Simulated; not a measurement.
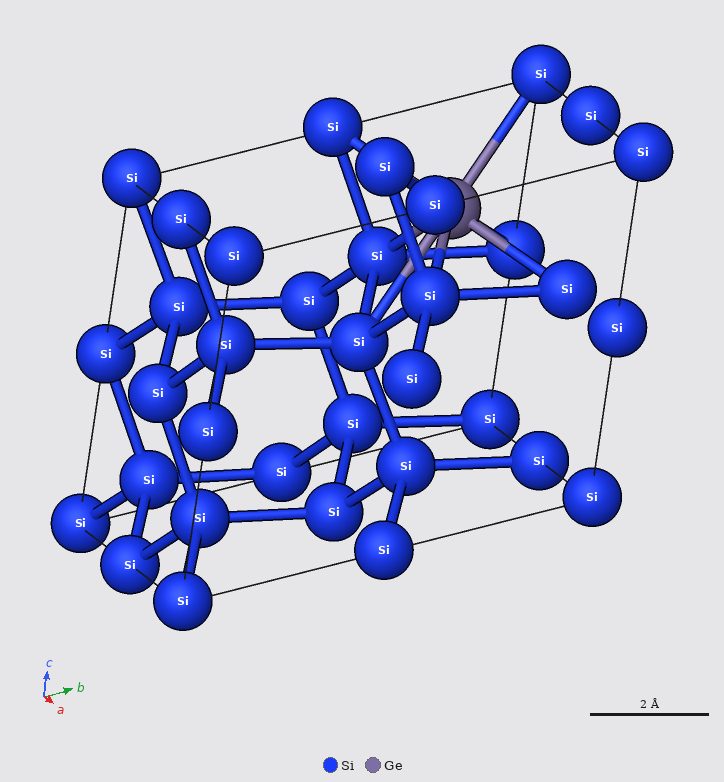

**Figure 1.** The input geometry (ball-and-stick view of the cell of the calculation, seen slightly off an axis). An atom can appear more than once, as a periodic image.

## GeSi₁₆: nudged elastic band (part 1 of 3)

The run: nudged elastic band of GeSi₁₆ (defect cell, 17 atoms in the cell). Method and program: DFT PBEsol, scalar-relativistic, plane waves, PAW, PAW set soft_1, no spin polarisation.

The run did not end well. It belongs to a series of runs on one base structure; here: band between the two ends.

Input:
```yaml
crystal:
  lattice:
    - [0.0, 5.43, 5.43]
    - [5.43, 0.0, 5.43]
    - [5.43, 5.43, 0.0]
  atoms:
    - { symbol: Si, position: [-0.00463472, 0.00507172, 0.00408294] }
    - { symbol: Si, position: [0.12715167, 0.124728, 0.12401034] }
    - { symbol: Si, position: [-0.00462698, 0.0050318, 0.49539708] }
    - { symbol: Si, position: [0.12089261, 0.13721317, 0.62091382] }
    - { symbol: Si, position: [-0.00453397, 0.49609323, 0.00414118] }
    - { symbol: Si, position: [0.12094059, 0.62190897, 0.13595216] }
    - { symbol: Si, position: [-0.00041722, 0.50092926, 0.49963724] }
    - { symbol: Si, position: [0.12098734, 0.62181604, 0.6210368] }
    - { symbol: Si, position: [0.49987364, 0.00028792, -0.00010994] }
    - { symbol: Si, position: [0.62399217, 0.1247672, 0.1240192] }
    - { symbol: Si, position: [0.50405132, 0.0050801, 0.49538896] }
    - { symbol: Si, position: [0.62398562, 0.12473506, 0.6271671] }
    - { symbol: Si, position: [0.50407359, 0.49615682, 0.00411446] }
    - { symbol: Si, position: [0.62408412, 0.62754364, 0.12411882] }
    - { symbol: Si, position: [0.50409622, 0.49610448, 0.49550387] }
    - { symbol: Si, position: [0.63589902, 0.62192875, 0.62098201] }
    - { symbol: Ge, position: [0.24957367, 0.75094754, 0.74962987] }
basis:
  ecutwfc: 420.0
kpoints:
  mp_grid: { grid: [2, 2, 2] }
hamiltonian:
  xc: pbesol
  pseudopotentials: { kind: paw, paw: { folder: soft_1 } }
scf:
  occupations: { method: fermi_dirac, width: 0.02 }
  lower_state_search: "off"
neb:
  images: 7
  f_tol: 0.05
  initial_path: idpp
  max_iterations: 24
  optimiser: lbfgs
  final_atoms:
    - { symbol: Si, position: [0.00058166, -0.00232785, 0.00081546] }
    - { symbol: Si, position: [0.12043183, 0.12930307, 0.12068531] }
    - { symbol: Si, position: [-0.01176002, 0.00395955, 0.50388802] }
    - { symbol: Si, position: [0.12044808, 0.12925839, 0.62945583] }
    - { symbol: Si, position: [0.00070998, 0.50065244, 0.00093281] }
    - { symbol: Si, position: [0.12496458, 0.62494534, 0.12503039] }
    - { symbol: Si, position: [0.00067459, 0.50061633, 0.49769807] }
    - { symbol: Si, position: [0.12041157, 0.62035395, 0.62957799] }
    - { symbol: Si, position: [0.50361265, 0.00361299, -0.01099176] }
    - { symbol: Si, position: [0.62918405, 0.12914356, 0.1207682] }
    - { symbol: Si, position: [0.50349474, 0.00348096, 0.50362362] }
    - { symbol: Si, position: [0.62452599, 0.12432281, 0.62536375] }
    - { symbol: Si, position: [0.49767962, 0.50054081, 0.00083262] }
    - { symbol: Si, position: [0.62936287, 0.62036358, 0.12067481] }
    - { symbol: Si, position: [0.50402559, 0.48805537, 0.50395437] }
    - { symbol: Si, position: [0.62932213, 0.62037572, 0.6294789] }
    - { symbol: Ge, position: [0.37430361, 0.87397747, 0.37556275] }
  order_check: false
```

Machine: 1 thread of Arm Neoverse V1, 24 GiB of memory available, shared host.

Launched with:
```bash
dft run input.yaml --threads 1 --pin off --max-ram 3072MiB --backend cpu --events-out ev --progress --plain --runs-dir out
```

What the program printed:
```
Warning: neb: disabling space-group detection — the band's intermediate images generally break the endpoint symmetry, so no spatial operation reduces the k-mesh or symmetrises the density, except that a semilocal band can use its path's symmetry ahead of convergence; time reversal is kept, so that k and −k are solved as one point where they differ and the mesh holds both, and exact exchange and, on two spinor components, a DFT+U term hold to it where the run has them: on two components no moment then forms, and a state that bears one, which a typed moment (crystal.atoms[].spin; refused beside efield: under a hybrid functional) reaches, can lie lower, under hf by electronvolts; crystal.symmetry.detect: false (a key that needs symmetry detection or time reversal refuses this as the deck is read) with time_reversal: false beside it drops time reversal too
Warning: [file] the record states the generating functional pbe (its physics header spells it `PBE`), which answers neither for hamiltonian.xc's functional nor for the pbesol family's — results may be inconsistent (PPs are generated against a specific XC)
Warning: [file] the record states the generating functional pbe (its physics header spells it `PBE`), which answers neither for hamiltonian.xc's functional nor for the pbesol family's — results may be inconsistent (PPs are generated against a specific XC)
Engine: dft, aarch64-unknown-linux-gnu
Pseudopotentials: kind: paw
Pseudopotential: Si, paw, valence charge 4, recommended cutoff 420 eV (normal), [file]
Pseudopotential: Ge, paw, valence charge 14, recommended cutoff 420 eV (normal), [file]
Functional definition: PBEsol
  exchange = pbesol_x
  correlation = pbesol_c
NEB image 0
Crystal: 17 atoms, lattice volume = 320.206 Å³
Basis set: ecut = 420 eV, 6231 PW (Γ), exchange–correlation on 108×108×108 points (8 copies of the dense FFT grid, shifted against one another)
Bands: 56, of which v1, the nominal top of the filled ones, is band 39 counted from 1 (38 counted from 0)
Symmetry: 1 space group operations
k-points: 8
Non-local potential: Si, projectors of the file, l = 0: 2, l = 1: 2, l = 2: 1
Non-local potential: Ge, projectors of the file, l = 0: 2, l = 1: 2, l = 2: 3, l = 3: 1
PAW form: soft (Blöchl's): semilocal exchange-correlation on the pseudo side does not see the compensation charge
PAW frozen core: Si, regenerated for the run's functional, and the local potential with it (the file was generated under x = pbe(κ = 0.804, μ = 0.2195149727645171), c = pbe(β = 0.06672455060314922))
PAW frozen core: Ge, regenerated for the run's functional, and the local potential with it (the file was generated under x = pbe(κ = 0.804, μ = 0.2195149727645171), c = pbe(β = 0.06672455060314922))
PAW one-centre angular grid: Si, 110 points (default); XC on 64 Gauss nodes
PAW one-centre angular grid: Ge, 590 points (default); XC on 64 Gauss nodes
Initial density: superposition of atomic densities (chi_scale 0.1, normalization cell, long waves kept (reshape's long-wave potential 0.02 eV rms))
Initial wavefunctions: pseudopotential atomic-orbital guess
Functional: x = pbesol(κ = 0.804, μ = 0.12345679012345678), c = pbesol(β = 0.046)
SCF iter   1: F=—  HF=-14195.170528 eV  |F-HF|=—  |Δ(HF+E_count)|=         —  Δρ=4.54e-2  dr2=6.06e0  ethr=3.10e-3  ⟨swp⟩=9.2  Hψ=2449  notcnv=0  defer=10
preconditioner: auto → Resta (q_TF=auto, 2.156 Å⁻¹)  ε∞=5.4  [insulator: Δε(μ)=0.285 eV  Ē_g=8.141 eV  σ=0.020 eV  W_gap=0.76  n_scr=58 (ndim 8)  ℏωp=17.1 eV  f_vac=0.000  D(μ)=9.84/eV (n_scr^D=64)  ε∞_Penn≈5.4]
SCF iter   2: F=—  HF=-14193.901536 eV  |F-HF|=—  |Δ(HF+E_count)|=    1.27e0  Δρ=2.57e-2  dr2=2.01e0  ethr=3.10e-3  ⟨swp⟩=2.0  Hψ=578  notcnv=0  defer=60
SCF iter   3: F=—  HF=-14193.325087 eV  |F-HF|=—  |Δ(HF+E_count)|=   5.76e-1  Δρ=2.59e-3  dr2=3.63e-2  ethr=2.57e-3  ⟨swp⟩=3.0  Hψ=748  notcnv=0  defer=63
SCF iter   4: F=—  HF=-14193.311244 eV  |F-HF|=—  |Δ(HF+E_count)|=   1.38e-2  Δρ=1.53e-3  dr2=7.74e-3  ethr=4.65e-5  ⟨swp⟩=3.0  Hψ=803  notcnv=0  defer=74
SCF iter   5: F=—  HF=-14193.314043 eV  |F-HF|=—  |Δ(HF+E_count)|=   2.80e-3  Δρ=4.23e-4  dr2=8.43e-4  ethr=9.93e-6  ⟨swp⟩=2.0  Hψ=753  notcnv=0  defer=74
SCF iter   6: F=—  HF=-14193.314357 eV  |F-HF|=—  |Δ(HF+E_count)|=   3.14e-4  Δρ=7.47e-5  dr2=2.40e-5  ethr=1.08e-6  ⟨swp⟩=2.0  Hψ=684  notcnv=0  defer=74
SCF iter   7: F=—  HF=-14193.314346 eV  |F-HF|=—  |Δ(HF+E_count)|=   1.11e-5  Δρ=1.99e-5  dr2=1.07e-6  ethr=3.08e-8  ⟨swp⟩=2.0  Hψ=755  notcnv=0  defer=74
SCF iter   8: F=-14193.314347 eV  HF=-14193.314347 eV  |F-HF|=9.09e-9  |Δ(HF+E_count)|=   1.17e-6  Δρ=2.93e-6  dr2=5.57e-8  ethr=1.28e-10  ⟨swp⟩=5.0  Hψ=1560  notcnv=0
SCF 1 converged in 8 iterations: F = -14193.314347 eV  dr2 = 5.57e-8
  greatest PAW one-centre occupation: 0.998 electrons in one spin orbital (limit 2), on the Ge atom at site 16 (counted from 0), in its partial waves of l = 2
NSCF: frozen V_eff on 8 k-points
NEB image 8
SCF iter   1: F=—  HF=-14195.170304 eV  |F-HF|=—  |Δ(HF+E_count)|=         —  Δρ=4.54e-2  dr2=6.06e0  ethr=3.10e-3  ⟨swp⟩=9.4  Hψ=2453  notcnv=0  defer=3
preconditioner: auto → Resta (q_TF=auto, 2.156 Å⁻¹)  ε∞=5.4  [insulator: Δε(μ)=0.283 eV  Ē_g=8.141 eV  σ=0.020 eV  W_gap=0.76  n_scr=58 (ndim 8)  ℏωp=17.1 eV  f_vac=0.000  D(μ)=9.85/eV (n_scr^D=64)  ε∞_Penn≈5.4]
SCF iter   2: F=—  HF=-14193.901572 eV  |F-HF|=—  |Δ(HF+E_count)|=    1.27e0  Δρ=2.57e-2  dr2=2.01e0  ethr=3.10e-3  ⟨swp⟩=2.0  Hψ=578  notcnv=0  defer=60
SCF iter   3: F=—  HF=-14193.324716 eV  |F-HF|=—  |Δ(HF+E_count)|=   5.77e-1  Δρ=2.58e-3  dr2=3.68e-2  ethr=2.57e-3  ⟨swp⟩=3.0  Hψ=748  notcnv=0  defer=65
SCF iter   4: F=—  HF=-14193.311174 eV  |F-HF|=—  |Δ(HF+E_count)|=   1.35e-2  Δρ=1.53e-3  dr2=7.73e-3  ethr=4.71e-5  ⟨swp⟩=3.0  Hψ=803  notcnv=0  defer=74
SCF iter   5: F=—  HF=-14193.313952 eV  |F-HF|=—  |Δ(HF+E_count)|=   2.78e-3  Δρ=4.24e-4  dr2=8.39e-4  ethr=9.92e-6  ⟨swp⟩=2.0  Hψ=753  notcnv=0  defer=74
SCF iter   6: F=—  HF=-14193.314252 eV  |F-HF|=—  |Δ(HF+E_count)|=   3.01e-4  Δρ=7.45e-5  dr2=2.33e-5  ethr=1.08e-6  ⟨swp⟩=2.0  Hψ=684  notcnv=0  defer=74
SCF iter   7: F=—  HF=-14193.314248 eV  |F-HF|=—  |Δ(HF+E_count)|=   4.25e-6  Δρ=1.99e-5  dr2=1.07e-6  ethr=2.99e-8  ⟨swp⟩=2.0  Hψ=755  notcnv=0  defer=74
SCF iter   8: F=-14193.314249 eV  HF=-14193.314249 eV  |F-HF|=8.63e-9  |Δ(HF+E_count)|=   1.24e-6  Δρ=2.88e-6  dr2=5.41e-8  ethr=1.28e-10  ⟨swp⟩=5.0  Hψ=1560  notcnv=0
SCF 2 converged in 8 iterations: F = -14193.314249 eV  dr2 = 5.41e-8
NSCF: frozen V_eff on 8 k-points
NEB end point (image 0): max|allowed force component| = 1.951e-3 eV/Å (the criterion of neb.relax_end_points is 1.000e-2)
NEB end point (image 8): max|allowed force component| = 2.289e-2 eV/Å (the criterion of neb.relax_end_points is 1.000e-2)
NEB image 1
SCF iter   1: F=—  HF=-14194.923764 eV  |F-HF|=—  |Δ(HF+E_count)|=         —  Δρ=4.56e-2  dr2=6.15e0  ethr=3.10e-3  ⟨swp⟩=8.5  Hψ=2460  notcnv=0  defer=22
preconditioner: auto → Resta (q_TF=auto, 2.156 Å⁻¹)  ε∞=5.4  [insulator: Δε(μ)=0.105 eV  Ē_g=8.136 eV  σ=0.020 eV  W_gap=0.67  n_scr=58 (ndim 8)  ℏωp=17.1 eV  f_vac=0.000  D(μ)=9.83/eV (n_scr^D=64)  ε∞_Penn≈5.4]
SCF iter   2: F=—  HF=-14193.631876 eV  |F-HF|=—  |Δ(HF+E_count)|=    1.29e0  Δρ=2.58e-2  dr2=2.02e0  ethr=3.10e-3  ⟨swp⟩=2.4  Hψ=572  notcnv=0  defer=78
SCF iter   3: F=—  HF=-14193.055347 eV  |F-HF|=—  |Δ(HF+E_count)|=   5.77e-1  Δρ=2.70e-3  dr2=4.07e-2  ethr=2.58e-3  ⟨swp⟩=3.0  Hψ=730  notcnv=0  defer=78
SCF iter   4: F=—  HF=-14193.039130 eV  |F-HF|=—  |Δ(HF+E_count)|=   1.62e-2  Δρ=1.55e-3  dr2=8.50e-3  ethr=5.22e-5  ⟨swp⟩=3.0  Hψ=790  notcnv=0  defer=83
SCF iter   5: F=—  HF=-14193.041571 eV  |F-HF|=—  |Δ(HF+E_count)|=   2.44e-3  Δρ=4.53e-4  dr2=8.78e-4  ethr=1.09e-5  ⟨swp⟩=2.0  Hψ=726  notcnv=0  defer=83
[...]
NEB image 2
preconditioner: auto → Resta (q_TF=auto, 2.156 Å⁻¹)  ε∞=5.4  [insulator: Δε(μ)=0.060 eV  Ē_g=8.137 eV  σ=0.020 eV  W_gap=0.63  n_scr=58 (ndim 8)  ℏωp=17.1 eV  f_vac=0.000  D(μ)=5.59/eV (n_scr^D=26)  ε∞_Penn≈5.4]
preconditioner: auto → Kerker (q_TF=auto, 2.156 Å⁻¹)  [metal: Δε(μ)=0.037 eV  Ē_g=8.069 eV  σ=0.020 eV  W_gap=0.43  n_scr=58 (ndim 8)  ℏωp=17.1 eV  f_vac=0.000  D(μ)=8.76/eV (n_scr^D=58)]
NEB image 3
preconditioner: auto → Kerker (q_TF=auto, 2.156 Å⁻¹)  [metal: Δε(μ)=0.023 eV  Ē_g=8.150 eV  σ=0.020 eV  W_gap=0.27  n_scr=58 (ndim 8)  ℏωp=17.1 eV  f_vac=0.000  D(μ)=11.96/eV (n_scr^D=112)]
NEB image 4
preconditioner: auto → Kerker (q_TF=auto, 2.156 Å⁻¹)  [metal: Δε(μ)=0.032 eV  Ē_g=8.156 eV  σ=0.020 eV  W_gap=0.38  n_scr=58 (ndim 8)  ℏωp=17.1 eV  f_vac=0.000  D(μ)=5.37/eV (n_scr^D=26)]
NEB image 5
preconditioner: auto → Kerker (q_TF=auto, 2.156 Å⁻¹)  [metal: Δε(μ)=0.033 eV  Ē_g=8.145 eV  σ=0.020 eV  W_gap=0.36  n_scr=58 (ndim 8)  ℏωp=17.1 eV  f_vac=0.000  D(μ)=11.07/eV (n_scr^D=64)]
NEB image 6
preconditioner: auto → Kerker (q_TF=auto, 2.156 Å⁻¹)  [metal: Δε(μ)=0.038 eV  Ē_g=8.137 eV  σ=0.020 eV  W_gap=0.41  n_scr=58 (ndim 8)  ℏωp=17.1 eV  f_vac=0.000  D(μ)=8.07/eV (n_scr^D=58)]
preconditioner: auto → Resta (q_TF=auto, 2.156 Å⁻¹)  ε∞=5.5  [insulator: Δε(μ)=0.068 eV  Ē_g=8.081 eV  σ=0.020 eV  W_gap=0.53  n_scr=58 (ndim 8)  ℏωp=17.1 eV  f_vac=0.000  D(μ)=10.26/eV (n_scr^D=64)  ε∞_Penn≈5.5]
NEB image 7
preconditioner: auto → Resta (q_TF=auto, 2.156 Å⁻¹)  ε∞=5.4  [insulator: Δε(μ)=0.102 eV  Ē_g=8.136 eV  σ=0.020 eV  W_gap=0.63  n_scr=58 (ndim 8)  ℏωp=17.1 eV  f_vac=0.000  D(μ)=9.80/eV (n_scr^D=64)  ε∞_Penn≈5.4]
NEB iter   1: max|band force component| = 2.712e0 eV/Å  barrier→ = 1.2156 eV  barrier← = 1.2156 eV  Δτ_max = 0.0489 Å  (77 SCF iters)
NEB image 1
Initial density: handed on by an earlier stage of this run
Initial wavefunctions: those handed on with the density
preconditioner: auto → Kerker (q_TF=auto, 2.156 Å⁻¹)  [metal: Δε(μ)=0.005 eV  Ē_g=7.978 eV  σ=0.020 eV  W_gap=0.06  n_scr=58 (ndim 8)  ℏωp=17.1 eV  f_vac=0.000  D(μ)=7.37/eV (n_scr^D=58)]
NEB image 2
preconditioner: auto → Kerker (q_TF=auto, 2.156 Å⁻¹)  [metal: Δε(μ)=0.014 eV  Ē_g=7.983 eV  σ=0.020 eV  W_gap=0.17  n_scr=58 (ndim 8)  ℏωp=17.1 eV  f_vac=0.000  D(μ)=15.25/eV (n_scr^D=136)]
```

Cost: the PBEsol path search behind this (17 atoms in its input) lasted 18 min of wall time on one thread of Arm Neoverse V1. The machine was shared, and the program was a development build.
